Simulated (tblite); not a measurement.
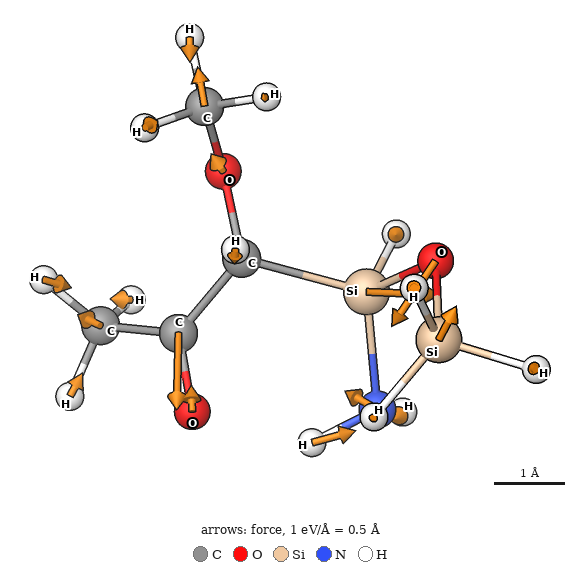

Starting geometry of C$_{4}$H$_{13}$NO$_{3}$Si$_{2}$ with the computed forces as orange arrows. Style: ball-and-stick. Shown at a tilt.

All numbers below come from GFN2-xTB geometry optimisation, gas phase in tblite 0.8.0. 

Question: Is this structure relaxed? If not, where do the atoms go?

Answer: It isn't relaxed: the largest force vector, on a C atom, is 2.64 eV/Å. The final displacements have little in common with the starting forces (cosine between the two patterns 0.12). An H atom moves most after the best rigid fit: 2.40 Å. By element the largest moves are H 2.40 Å, O 1.38 Å, N 1.16 Å, Si 1.15 Å, C 1.09 Å. Some distances before and after: Si–Si 2.854 → 3.158 Å, O–Si 1.698 → 1.622 Å, N–Si 1.768 → 1.709 Å, C–Si 1.877 → 1.931 Å. Among the angles between lasting bonds that change: Si–O–Si 114.6° → 154.1°, N–Si–H 105.8° → 121.1°, C–C–C 126.7° → 115.6°. Among other motions, groups turn about O–Si by about 75°, O–Si by about 60°, C–Si by about 45°. After 291 geometry steps the energy has fallen by 1.201 eV. The run took 6.2 s on 1 thread of Arm Neoverse N1, with other jobs on the host.
